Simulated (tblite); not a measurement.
## Geometry relaxation, with input and output: C5H9NO2Si

The run: geometry relaxation of C5H9NO2Si. Method and program: GFN2-xTB geometry optimisation, gas phase (tblite 0.8.0).

It belongs to a series of runs on one base structure; here: H on C replaced by CH=NH.

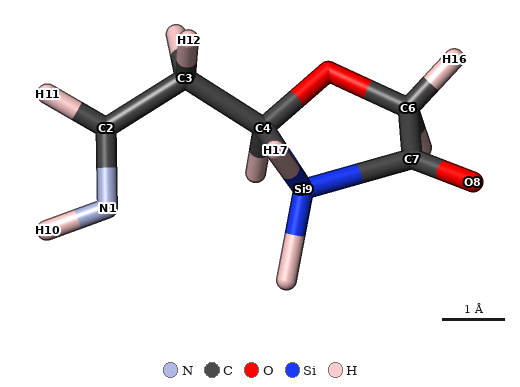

**Figure 1.** The structure as given in the input (stick view, seen at a tilt; atoms are numbered from 1 in the order of the input).

**Summary**

- outcome: converged
- total energy: −762.3141 eV
- hardware: 1 CPU thread, shared host
- wall time: 1.4 s
- peak memory: 0.18 GiB

**Input file**
```
{"job": {"kind": "relax", "xc": "GFN2-xTB", "basis": "xTB"}, "charge": 0, "multiplicity": 1}
N     -2.661500    -0.733200     0.263700
C     -2.492600     0.418500    -0.312500
C     -1.109700     0.930500    -0.647100
C      0.016800    -0.056500    -0.450500
O      1.182100     0.445300    -1.144400
C      2.372900    -0.195800    -0.675300
C      2.332700    -0.399100     0.827900
O      3.256300    -0.608800     1.609300
Si     0.531500    -0.390200     1.398400
H     -3.679500    -0.890200     0.421000
H     -3.349400     1.063500    -0.542700
H     -0.956200     1.856700    -0.084800
H     -1.162200     1.235600    -1.695300
H     -0.222300    -1.034000    -0.897000
H      2.481800    -1.156000    -1.168100
H      3.226400     0.443300    -0.915100
H      0.183700     0.782000     2.268700
H      0.040400    -1.705200     1.912200
```

The first line tells a small driver script what to run in tblite; the rest is the geometry in Å.

Command:
```bash
OMP_NUM_THREADS=1 python <driver script> task.json out
```

**Output**
```
step      E/eV     max force
  0    -761.76627    2.635
  1    -761.90025    2.411
  2    -761.99360    0.676
  3    -762.03384    0.519
  4    -762.06325    0.714
  5    -762.07450    0.340
  6    -762.08442    0.328
  7    -762.09649    0.280
  8    -762.10021    0.207
  9    -762.10431    0.146
 10    -762.10682    0.120
 11    -762.10932    0.127
 12    -762.11092    0.114
 13    -762.11214    0.087
 14    -762.11325    0.109
 15    -762.11455    0.110
 16    -762.11592    0.095
 17    -762.11717    0.070
 18    -762.11823    0.090
 19    -762.11926    0.087
 20    -762.12045    0.092
 21    -762.12189    0.096
 22    -762.12368    0.126
 23    -762.12614    0.146
 24    -762.12980    0.186
 25    -762.13501    0.196
 26    -762.14073    0.226
 27    -762.14600    0.205
 28    -762.15130    0.190
 29    -762.15649    0.193
 30    -762.16226    0.220
 31    -762.16826    0.193
 32    -762.17320    0.197
 33    -762.17551    0.328
 34    -762.18007    0.227
 35    -762.18374    0.166
 36    -762.19212    0.121
 37    -762.19451    0.136
 38    -762.19902    0.124
 39    -762.20233    0.139
 40    -762.20702    0.149
 41    -762.21188    0.158
 42    -762.21827    0.198
 43    -762.22593    0.212
 44    -762.23441    0.314
 45    -762.24154    0.251
 46    -762.24656    0.422
 47    -762.25345    0.180
 48    -762.26004    0.174
 49    -762.26745    0.193
 50    -762.27243    0.150
 51    -762.27531    0.132
 52    -762.27753    0.126
 53    -762.27987    0.127
 54    -762.28266    0.150
 55    -762.28578    0.130
 56    -762.28917    0.144
 57    -762.29258    0.103
 58    -762.29536    0.120
 59    -762.29722    0.114
 60    -762.29862    0.096
 61    -762.30011    0.112
 62    -762.30177    0.098
 63    -762.30319    0.070
 64    -762.30391    0.058
 65    -762.30431    0.055
 66    -762.30471    0.053
 67    -762.30518    0.058
 68    -762.30570    0.060
 69    -762.30627    0.068
 70    -762.30694    0.058
 71    -762.30771    0.059
 72    -762.30844    0.062
 73    -762.30900    0.053
 74    -762.30942    0.044
 75    -762.30978    0.042
 76    -762.31011    0.040
 77    -762.31043    0.047
 78    -762.31076    0.050
 79    -762.31115    0.050
 80    -762.31159    0.050
 81    -762.31201    0.056
 82    -762.31239    0.055
 83    -762.31275    0.046
 84    -762.31309    0.044
 85    -762.31336    0.033
 86    -762.31353    0.028
 87    -762.31364    0.026
 88    -762.31374    0.026
 89    -762.31382    0.021
 90    -762.31387    0.013
 91    -762.31390    0.013
 92    -762.31393    0.014
 93    -762.31396    0.019
 94    -762.31401    0.018
 95    -762.31404    0.017
 96    -762.31407    0.014
 97    -762.31408    0.009
```

**Trajectory as extended XYZ (Å, eV, eV/Å), 6 of the 98 frames kept, from step=0 to step=97**
```
18
Properties=species:S:1:pos:R:3:forces:R:3 step=0 energy=-761.76627
N    -2.6615   -0.7332    0.2637   -0.6010   2.3230  -1.0900
C    -2.4926    0.4185   -0.3125    0.4710  -2.1930   1.3220
C    -1.1097    0.9305   -0.6471   -1.1870   0.0520  -0.3180
C     0.0168   -0.0565   -0.4505    0.3540  -0.3230   0.4080
O     1.1821    0.4453   -1.1444    0.4600  -0.3690   0.8740
C     2.3729   -0.1958   -0.6753   -0.1520   0.8500   0.2520
C     2.3327   -0.3991    0.8279    0.8610  -0.4860   1.3140
O     3.2563   -0.6088    1.6093   -0.5100   0.3040  -1.5970
Si    0.5315   -0.3902    1.3984   -1.4770   0.2350   0.0720
H    -3.6795   -0.8902    0.4210    0.8560  -0.2290   0.0180
H    -3.3494    1.0635   -0.5427    0.3520   0.1420  -0.1290
H    -0.9562    1.8567   -0.0848    0.1270  -0.1180   0.0840
H    -1.1622    1.2356   -1.6953    0.1540   0.0040  -0.1740
H    -0.2223   -1.0340   -0.8970   -0.3060   0.1390  -0.1530
H     2.4818   -1.1560   -1.1681    0.1260  -0.4260  -0.0760
H     3.2264    0.4433   -0.9151   -0.0710   0.0160  -0.2610
H     0.1837    0.7820    2.2687    0.2410  -0.5200  -0.3270
H     0.0404   -1.7052    1.9122    0.3000   0.6010  -0.2210
18
Properties=species:S:1:pos:R:3:forces:R:3 step=19 energy=-762.11926
N    -2.5965   -0.6888    0.2657    0.0330   0.0140   0.0190
C    -2.4690    0.4239   -0.3007    0.0300  -0.0590   0.0310
C    -1.1274    0.9345   -0.6846    0.0180  -0.0100  -0.0220
C    -0.0126   -0.0747   -0.4448   -0.0110   0.0090   0.0100
O     1.1630    0.4883   -1.0402    0.0130  -0.0700   0.0300
C     2.3327   -0.1573   -0.6266    0.0330  -0.0280   0.0290
C     2.3118   -0.4232    0.8721   -0.0060   0.0160  -0.0140
O     3.2990   -0.6407    1.5272   -0.0380  -0.0100  -0.0120
Si    0.4455   -0.4086    1.3859    0.0080   0.0220  -0.0320
H    -3.5522   -0.9632    0.4827    0.0220  -0.0060   0.0320
H    -3.3033    1.0916   -0.5573   -0.0030   0.0280  -0.0120
H    -0.9198    1.8530   -0.1267   -0.0290  -0.0210  -0.0330
H    -1.1304    1.2072   -1.7445   -0.0610   0.0160   0.0000
H    -0.2718   -1.0136   -0.9616    0.0280   0.0760  -0.0310
H     2.4350   -1.1498   -1.1009   -0.0140   0.0110  -0.0480
H     3.1737    0.4661   -0.9349    0.0270  -0.0090   0.0350
H     0.1927    0.7513    2.2336   -0.0300   0.0360   0.0380
H     0.0208   -1.6899    1.9239   -0.0220  -0.0150  -0.0190
18
Properties=species:S:1:pos:R:3:forces:R:3 step=39 energy=-762.20233
N    -2.2294   -0.5845    0.5646    0.0010   0.0300   0.0200
C    -2.3551    0.3981   -0.2089   -0.0600  -0.0570   0.0760
C    -1.1418    0.9774   -0.8414   -0.1010   0.0240   0.0300
C     0.0359    0.0510   -0.5937   -0.0180  -0.0140  -0.0320
O     1.2620    0.6631   -0.9902    0.0310  -0.0560   0.0580
C     2.3355   -0.1269   -0.5488    0.0020  -0.0540  -0.0030
C     2.1574   -0.5138    0.9146   -0.0450  -0.0130  -0.0690
O     3.0646   -0.9268    1.5925   -0.0230   0.0310   0.0930
Si    0.2449   -0.4132    1.2536    0.0320  -0.0250  -0.0150
H    -3.0772   -0.9663    0.9751    0.0180   0.0810   0.0480
H    -3.3201    0.8654   -0.4418    0.0860   0.0410  -0.1010
H    -0.9579    1.9556   -0.3902    0.0810   0.0160  -0.0060
H    -1.3233    1.1487   -1.9062    0.0310  -0.0180   0.0080
H    -0.1126   -0.8490   -1.2089   -0.0120  -0.0690  -0.0230
H     2.3607   -1.0923   -1.0912    0.0000   0.0790  -0.0630
H     3.2708    0.4006   -0.7470   -0.0940   0.0690   0.0430
H    -0.0143    0.7345    2.1223   -0.0330  -0.0520  -0.0430
H    -0.2089   -1.7151    1.7139    0.1030  -0.0120  -0.0200
18
Properties=species:S:1:pos:R:3:forces:R:3 step=58 energy=-762.29536
N    -2.1518   -0.3655    0.7996   -0.0140   0.0610  -0.0180
C    -2.3222    0.4281   -0.1614   -0.0670   0.0020  -0.0320
C    -1.1426    0.9185   -0.9118   -0.0750   0.0490   0.0290
C     0.0228   -0.0324   -0.6947   -0.0260   0.0570  -0.0040
O     1.2379    0.6446   -0.9981    0.0460   0.0240  -0.0210
C     2.3360   -0.0742   -0.5000    0.0680   0.0020   0.0000
C     2.0756   -0.5530    0.9191   -0.0300  -0.0340  -0.0020
O     2.9664   -0.9234    1.6462   -0.0560  -0.0040   0.0470
Si    0.1423   -0.5421    1.1492    0.0320   0.0030   0.0500
H    -2.9722   -0.6562    1.3221    0.0490  -0.0330  -0.0110
H    -3.3074    0.7859   -0.4788    0.0580   0.0430   0.0170
H    -0.8629    1.8922   -0.4947    0.0060  -0.0140   0.0220
H    -1.3817    1.0976   -1.9630    0.0010  -0.1200   0.0060
H    -0.0810   -0.8858   -1.3807   -0.0260  -0.0640   0.0140
H     2.5223   -0.9744   -1.1121    0.0170   0.0190  -0.0080
H     3.2117    0.5723   -0.5502    0.0320   0.0490  -0.0580
H    -0.1105    0.5807    2.0510    0.0200  -0.0290   0.0070
H    -0.1915   -1.9067    1.5267   -0.0350  -0.0110  -0.0380
18
Properties=species:S:1:pos:R:3:forces:R:3 step=78 energy=-762.31076
N    -2.1384   -0.3228    0.8247   -0.0330   0.0200  -0.0320
C    -2.3185    0.4658   -0.1382    0.0090  -0.0190   0.0110
C    -1.1521    0.8935   -0.9435    0.0010  -0.0060   0.0030
C     0.0186   -0.0452   -0.6991   -0.0140  -0.0160  -0.0080
O     1.2341    0.6299   -1.0162   -0.0360  -0.0090   0.0160
C     2.3467   -0.0441   -0.4820   -0.0070   0.0100   0.0030
C     2.0624   -0.5662    0.9192    0.0110   0.0190   0.0070
O     2.9423   -0.9331    1.6616   -0.0140  -0.0050  -0.0060
Si    0.1307   -0.5734    1.1390   -0.0060  -0.0070  -0.0360
H    -2.9420   -0.5863    1.3842    0.0050  -0.0050   0.0100
H    -3.2958    0.8679   -0.4213    0.0240   0.0130   0.0220
H    -0.8581    1.8937   -0.6094   -0.0120   0.0070  -0.0160
H    -1.4220    0.9769   -1.9989    0.0050   0.0000   0.0080
H    -0.0889   -0.9185   -1.3630    0.0350   0.0180  -0.0090
H     2.6045   -0.9193   -1.1027    0.0140   0.0000  -0.0090
H     3.1847    0.6543   -0.4957    0.0310  -0.0050  -0.0100
H    -0.0953    0.4946    2.1095   -0.0040  -0.0020   0.0080
H    -0.2217   -1.9612    1.4004   -0.0090  -0.0120   0.0370
18
Properties=species:S:1:pos:R:3:forces:R:3 step=97 energy=-762.31408
N    -2.1398   -0.3329    0.8183   -0.0020  -0.0020  -0.0010
C    -2.3132    0.4808   -0.1240    0.0000   0.0090  -0.0010
C    -1.1572    0.8730   -0.9609    0.0000  -0.0020   0.0000
C     0.0212   -0.0526   -0.7071    0.0020   0.0010   0.0020
O     1.2298    0.6494   -0.9956   -0.0020  -0.0010   0.0030
C     2.3467   -0.0261   -0.4720   -0.0010  -0.0010  -0.0020
C     2.0575   -0.5722    0.9191    0.0010  -0.0060  -0.0070
O     2.9333   -0.9509    1.6600    0.0030  -0.0020   0.0030
Si    0.1241   -0.5937    1.1286   -0.0040   0.0000  -0.0040
H    -2.9343   -0.5662    1.4037    0.0020  -0.0020   0.0020
H    -3.2764    0.9396   -0.3631   -0.0020  -0.0020  -0.0030
H    -0.8617    1.8877   -0.6748   -0.0010  -0.0020  -0.0010
H    -1.4470    0.9165   -2.0135   -0.0030   0.0020   0.0010
H    -0.0530   -0.9186   -1.3837    0.0040   0.0030   0.0030
H     2.6107   -0.8893   -1.1078    0.0030   0.0000   0.0020
H     3.1841    0.6741   -0.4740   -0.0040   0.0020   0.0010
H    -0.1059    0.4663    2.1083    0.0030   0.0060   0.0020
H    -0.2277   -1.9785    1.4067    0.0010  -0.0030   0.0020
```

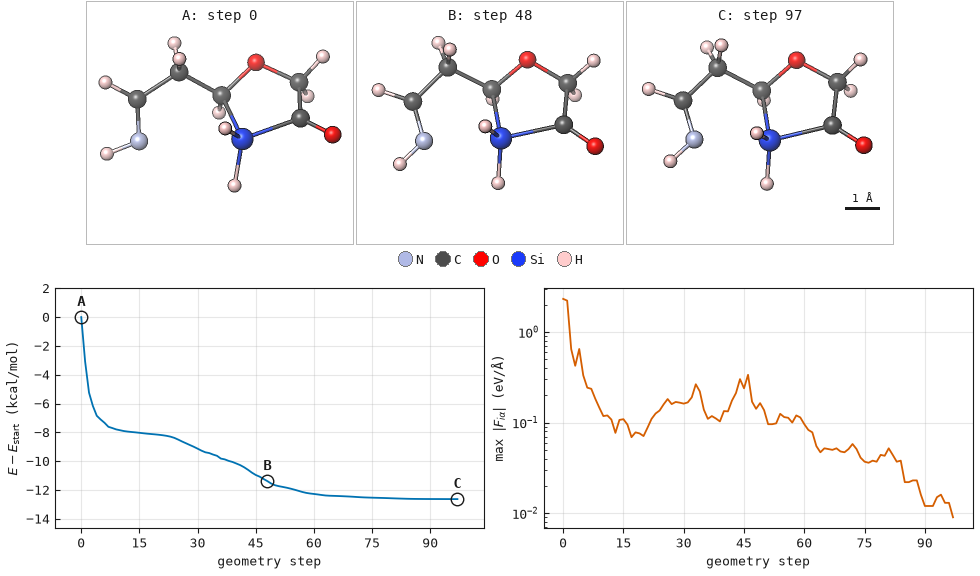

**Figure 2.** Frames of the relaxation (ball-and-stick view, seen at a tilt) above the curves, on which the letters mark them (steps are counted from 0).

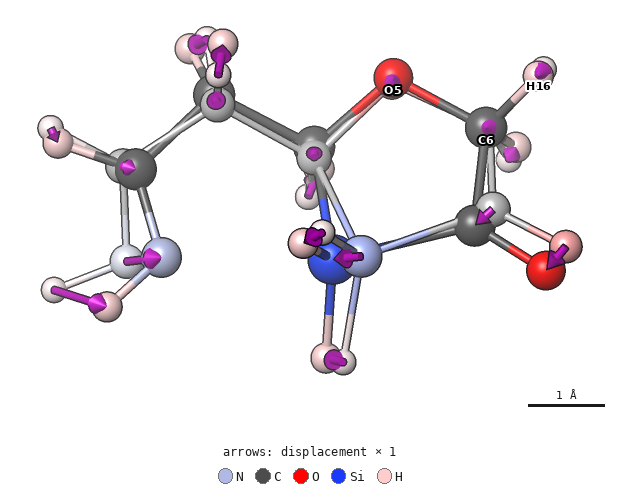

**Figure 3.** Start (faint) and end (solid) with the displacements as pink arrows, at true length (ball-and-stick view, seen at a tilt). The two geometries are laid on each other by the best rigid fit. H10 moves most after the best rigid fit: 1.28 Å. By element the largest moves are H 1.28 Å, N 0.87 Å, Si 0.51 Å, O 0.44 Å, C 0.35 Å. Among the contacts that change: C7–Si9 1.889 → 1.945 Å, N1–C2 1.299 → 1.257 Å, Si9–H17 1.501 → 1.462 Å, Si9–H18 1.495 → 1.456 Å. Among the angles that change: C7–Si9–H17 113.6° → 102.7°, C2–N1–H10 109.1° → 118.3°, O8–C7–Si9 121.7° → 130.6°. The energy falls by 12.6 kcal/mol in 97 geometry steps. The largest force component goes from 2.3 to 0.009 eV/Å. (Atoms are counted from 1 in the order of the input.)

Hardware used: one thread of Arm Neoverse N1. The machine was shared with other jobs.
